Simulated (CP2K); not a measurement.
# PBE/TZV2P-MOLOPT-PBE-GTH (core potential) run of CH3F3Si (SMILES C[Si](F)(F)F)

Aim: the energy change on altering one bond length of CH3F3Si at PBE/TZV2P-MOLOPT-PBE-GTH (core potential), from 2 runs. 

The calculation is run with CP2K 2026.2.

2 further runs of the same task are left out: 1 that didn't finish, 1 set aside as unsound or not needed.

## (1) The system as given

The species is CH3F3Si (8 atoms), meant as a singlet with charge 0. SMILES: `C[Si](F)(F)F`. The coordinates come from a PBE0-D4/def2-TZVP relaxation.

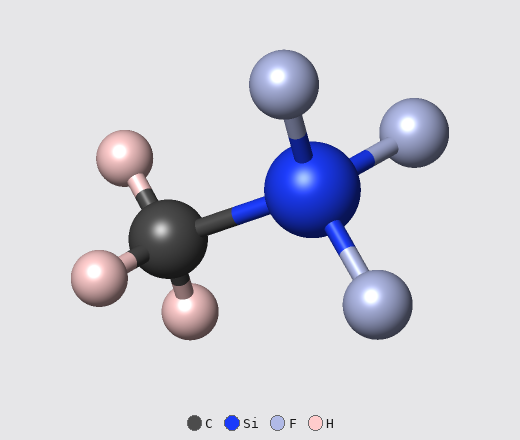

The structure, seen from a chosen angle (carbon dark grey, silicon blue, fluorine light blue, hydrogen pink).

## (2) The energy at PBE/TZV2P-MOLOPT-PBE-GTH (core potential)

Contents of gas.inp:

```
&GLOBAL
 PROJECT gas
 RUN_TYPE ENERGY
 PRINT_LEVEL MEDIUM
&END GLOBAL

&FORCE_EVAL
 METHOD Quickstep
 &DFT
  BASIS_SET_FILE_NAME BASIS_MOLOPT_UZH
  POTENTIAL_FILE_NAME POTENTIAL_UZH
  ! Quickstep
  &QS
   METHOD GPW
   EPS_DEFAULT 1.0E-10
  &END QS
  ! plane-wave cutoff in Ry
  &MGRID
   CUTOFF 400
   REL_CUTOFF 50
   NGRIDS 4
  &END MGRID
  ! isolated system
  &POISSON
   PERIODIC NONE
   POISSON_SOLVER MULTIPOLE
  &END POISSON
  &SCF
   SCF_GUESS ATOMIC
   EPS_SCF 1.0E-06
   MAX_SCF 80
   ADDED_MOS 10
   &DIAGONALIZATION
    ALGORITHM STANDARD
   &END DIAGONALIZATION
   &MIXING
    METHOD DIRECT_P_MIXING
    ALPHA 0.4
   &END MIXING
  &END SCF
  ! exchange and correlation
  &XC
   &XC_FUNCTIONAL PBE
   &END XC_FUNCTIONAL
  &END XC
  &PRINT
   &MOMENTS
    PERIODIC F
    REFERENCE COM
    MAX_MOMENT 1
   &END MOMENTS
   &MO ON
    ENERGIES T
    OCCUPATION_NUMBERS T
    NDIGITS 6
    &EACH
     QS_SCF 0
    &END EACH
    ADD_LAST NUMERIC
   &END MO
   &HIRSHFELD OFF
   &END HIRSHFELD
  &END PRINT
 &END DFT
 ! structure
 &SUBSYS
  &CELL
   ABC 10.6 9.9 10.5
   PERIODIC NONE
  &END CELL
  &COORD
   C     -0.805300    -0.182700     0.524000
   Si     0.702800     0.141500    -0.456400
   F      1.973400    -0.547200     0.179200
   F      0.569400    -0.403000    -1.932400
   F      1.014000     1.686000    -0.557800
   H     -1.002200    -1.255200     0.579500
   H     -0.690300     0.199900     1.540100
   H     -1.669800     0.303700     0.067900
  &END COORD
  &TOPOLOGY
   &CENTER_COORDINATES
   &END CENTER_COORDINATES
  &END TOPOLOGY
  &KIND C
   BASIS_SET TZV2P-MOLOPT-PBE-GTH-q4
   POTENTIAL GTH-PBE-q4
  &END KIND
  &KIND Si
   BASIS_SET TZV2P-MOLOPT-PBE-GTH-q4
   POTENTIAL GTH-PBE-q4
  &END KIND
  &KIND F
   BASIS_SET TZV2P-MOLOPT-PBE-GTH-q7
   POTENTIAL GTH-PBE-q7
  &END KIND
  &KIND H
   BASIS_SET TZV2P-MOLOPT-PBE-GTH-q1
   POTENTIAL GTH-PBE-q1
  &END KIND
 &END SUBSYS
&END FORCE_EVAL
```

Started as:

```console
$ OMP_NUM_THREADS=1 cp2k.psmp gas.inp > gas.out
```

What it wrote:

```text
CP2K| version string:                                       CP2K version 2026.2
[...]
 GLOBAL| Method name                                                        CP2K
[...]
 GLOBAL| Run type                                                         ENERGY
[...]
 DFT| Spin restricted Kohn-Sham (RKS) calculation                            RKS
 DFT| Multiplicity                                                             1
[...]
 DFT| Charge                                                                   0
[...]
 FUNCTIONAL| PBE:
 QS| Method:                                                                 GPW
[...]
 QS| Density cutoff [a.u.]:                                                200.0
[...]
 QS| Relative density cutoff [a.u.]:                                        25.0
[...]
                             - Atoms:                                          8
[...]
                             - Spherical basis functions:                    187
[...]
 Number of electrons:                                                         32
[...]
     1 P_Mix/Diag. 0.40E+00    1.2     0.84648655       -83.9804774221 -8.40E+01
[...]
    13 DIIS/Diag.  0.11E-05    1.2     0.00000020       -84.3500943438 -1.72E-12
  *** SCF run converged in    13 steps ***
[...]
  Overlap energy of the core charge distribution:               0.00000095217512
  Self energy of the core charge distribution:               -220.86886110560013
  Core Hamiltonian energy:                                     62.61160295672082
  Hartree energy:                                              92.09303996257488
  Exchange-correlation energy:                                -18.18587710970448
  Total energy:                                               -84.35009434383379
[...]
                     Mulliken Population Analysis
 #  Atom  Element  Kind  Atomic population                           Net charge
       1     C        1          4.044352                             -0.044352
       2     Si       2          2.930169                              1.069831
       3     F        3          7.350455                             -0.350455
       4     F        3          7.350347                             -0.350347
       5     F        3          7.349905                             -0.349905
       6     H        4          0.991906                              0.008094
       7     H        4          0.991626                              0.008374
       8     H        4          0.991240                              0.008760
 # Total charge                             32.000000                 -0.000000
[...]
  Dipole moment [Debye]
    X= -0.1960356E+01 Y= -0.4228445E+00 Z=  0.1274668E+01  Total=      2.3762511
 ENERGY| Total FORCE_EVAL ( QS ) energy [hartree]            -84.350094343833788
[...]
```

It took 18 s on 1 thread of Arm Neoverse V1, shared host; peak memory 0.81 GiB.

## (3) The distorted shape, same level

gas.inp: that of step 2 with these lines changed.

```diff
@@ -1,3 +1,3 @@
 &GLOBAL
- PROJECT gas
+ PROJECT_NAME gas
  RUN_TYPE ENERGY
@@ -11,3 +11,4 @@
   POTENTIAL_FILE_NAME POTENTIAL_UZH
-  ! Quickstep
+  CHARGE 0
+  MULTIPLICITY 1
   &QS
@@ -16,3 +17,2 @@
   &END QS
-  ! plane-wave cutoff in Ry
   &MGRID
@@ -22,3 +22,2 @@
   &END MGRID
-  ! isolated system
   &POISSON
@@ -31,3 +30,3 @@
    MAX_SCF 80
-   ADDED_MOS 10
+   ADDED_MOS 3
    &DIAGONALIZATION
@@ -36,7 +35,7 @@
    &MIXING
-    METHOD DIRECT_P_MIXING
-    ALPHA 0.4
+    METHOD BROYDEN_MIXING
+    ALPHA 0.2
+    NBUFFER 8
    &END MIXING
   &END SCF
-  ! exchange and correlation
   &XC
@@ -64,6 +63,5 @@
  &END DFT
- ! structure
  &SUBSYS
   &CELL
-   ABC 10.6 9.9 10.5
+   ABC [angstrom] 11.7 9.9 10.5
    PERIODIC NONE
@@ -71,10 +69,10 @@
   &COORD
-   C     -0.805300    -0.182700     0.524000
-   Si     0.702800     0.141500    -0.456400
+   C     -1.821778     0.368259     0.015521
+   Si    -0.313678     0.692459    -0.964879
    F      1.973400    -0.547200     0.179200
-   F      0.569400    -0.403000    -1.932400
-   F      1.014000     1.686000    -0.557800
-   H     -1.002200    -1.255200     0.579500
-   H     -0.690300     0.199900     1.540100
-   H     -1.669800     0.303700     0.067900
+   F     -0.447078     0.147959    -2.440879
+   F     -0.002478     2.236959    -1.066279
+   H     -2.018678    -0.704241     0.071021
+   H     -1.706778     0.750859     1.031621
+   H     -2.686278     0.854659    -0.440579
   &END COORD
```

Started as:

```console
$ OMP_NUM_THREADS=1 cp2k.psmp gas.inp > gas.out
```

What it wrote (excerpt; [...] marks lines left out):

```text
CP2K| version string:                                       CP2K version 2026.2
[...]
 GLOBAL| Method name                                                        CP2K
[...]
 GLOBAL| Run type                                                         ENERGY
[...]
 DFT| Spin restricted Kohn-Sham (RKS) calculation                            RKS
 DFT| Multiplicity                                                             1
[...]
 DFT| Charge                                                                   0
[...]
 FUNCTIONAL| PBE:
 QS| Method:                                                                 GPW
[...]
 QS| Density cutoff [a.u.]:                                                200.0
[...]
 QS| Relative density cutoff [a.u.]:                                        25.0
[...]
                             - Atoms:                                          8
[...]
                             - Spherical basis functions:                    187
[...]
 Number of electrons:                                                         32
[...]
     1 NoMix/Diag. 0.20E+00    1.5     0.85606925       -83.7679845198 -8.38E+01
[...]
    29 Broy./Diag. 0.20E+00    1.8     0.00000036       -84.1792402231  5.93E-06
  *** SCF run converged in    29 steps ***
[...]
  Overlap energy of the core charge distribution:               0.00000094182237
  Self energy of the core charge distribution:               -220.86886110560013
  Core Hamiltonian energy:                                     62.02450132355889
  Hartree energy:                                              92.63725210986097
  Exchange-correlation energy:                                -17.97213349269367
  Total energy:                                               -84.17924022305156
[...]
                     Mulliken Population Analysis
 #  Atom  Element  Kind  Atomic population                           Net charge
       1     C        1          4.011759                             -0.011759
       2     Si       2          2.949214                              1.050786
       3     F        3          7.551753                             -0.551753
       4     F        3          7.293974                             -0.293974
[...]
  Dipole moment [Debye]
    X= -0.6437135E+01 Y=  0.1668290E+01 Z= -0.4490385E+00  Total=      6.6649482
 ENERGY| Total FORCE_EVAL ( QS ) energy [hartree]            -84.179240223051565
[...]
```

Run time: 51 s. Hardware: 1 thread of Arm Neoverse V1, shared host; peak memory 1.6 GiB.

## (4) Summary of results

At PBE/TZV2P-MOLOPT-PBE-GTH (core potential):

```
                                                          quantity         value
                                         first shape: total energy  -84.35009 Eh
                                        first shape: dipole moment        2.38 D
                                          first shape: HOMO energy      -8.90 eV
                                          first shape: LUMO energy      -0.34 eV
                                        first shape: HOMO–LUMO gap       8.56 eV
                                     distorted shape: total energy  -84.17924 Eh
                                    distorted shape: dipole moment        6.66 D
                                      distorted shape: HOMO energy      -6.32 eV
                                      distorted shape: LUMO energy      -4.71 eV
                                    distorted shape: HOMO–LUMO gap       1.61 eV
energy change with the Si2–F3 bond stretched from 1.579 to 2.842 Å      4.649 eV
```

One bond (distorted shape) is far stretched, which a spin-restricted single reference describes badly; a broken-symmetry solution may lie lower. With the Si2–F3 bond stretched from 1.579 to 2.842 Å the energy rises by 4.65 eV (449 kJ/mol). The first shape isn't relaxed at this level, so the change isn't measured from a minimum. A restricted reference can't describe the breaking bond well at this length.
